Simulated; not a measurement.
# Infrared and Raman spectrum of SnBr₂ from first principles

SnBr₂ (space group Fm3̄m, No. 225), with a = 7.329 Å. Zone-centre modes computed with PBE by linear response (a plane-wave cutoff of 420 eV and 8 × 8 × 8 k-points), at the computed lattice constants. Each line is drawn with a width of 4 cm⁻¹, chosen for the plot; the lines are those of transverse modes, and the longitudinal ones of polar modes lie higher.

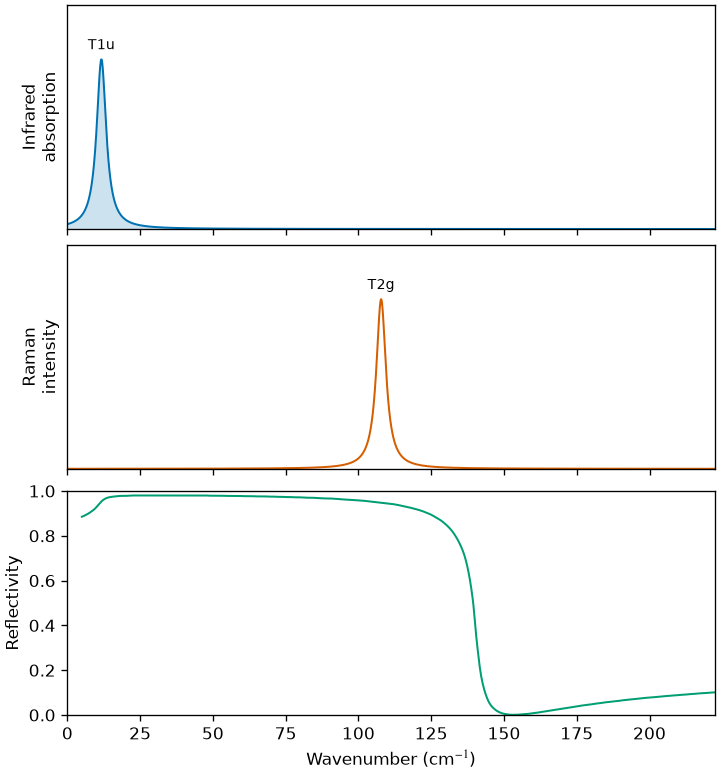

The primitive cell has three atoms, so there are 6 optical modes at the zone centre; they fall on two frequencies. Only the T1u mode at 11.7 cm⁻¹ shows in the infrared spectrum. Only the T2g mode at 107.8 cm⁻¹ shows in the Raman spectrum. The crystal has a centre of inversion, so no mode shows in both spectra. So soft a polar mode, at 12 cm⁻¹, depends strongly on volume and functional: the crystal is close to becoming ferroelectric. The reflectivity treats each mode as an oscillator whose damping is assumed to be 2 % of its frequency. Away from the zone centre this structure has imaginary frequencies with PBE, so it isn't stable at this level.

| frequency (cm⁻¹) | modes | symmetry | infrared (strongest = 100) | Raman (strongest = 100) |
| --- | --- | --- | --- | --- |
| 11.7 | 3 | T1u | 100 | 0 |
| 107.8 | 3 | T2g | 0 | 100 |

This is a hypothetical crystal: its structure was drawn up for calculations, not measured.

Measured cost: 2.3 min on 4 threads of Arm Neoverse V1, shared host (DFPT phonons and Raman tensors, PBE, SnBr2, 3 atoms, k-mesh 8×8×8, cutoff 420 eV).
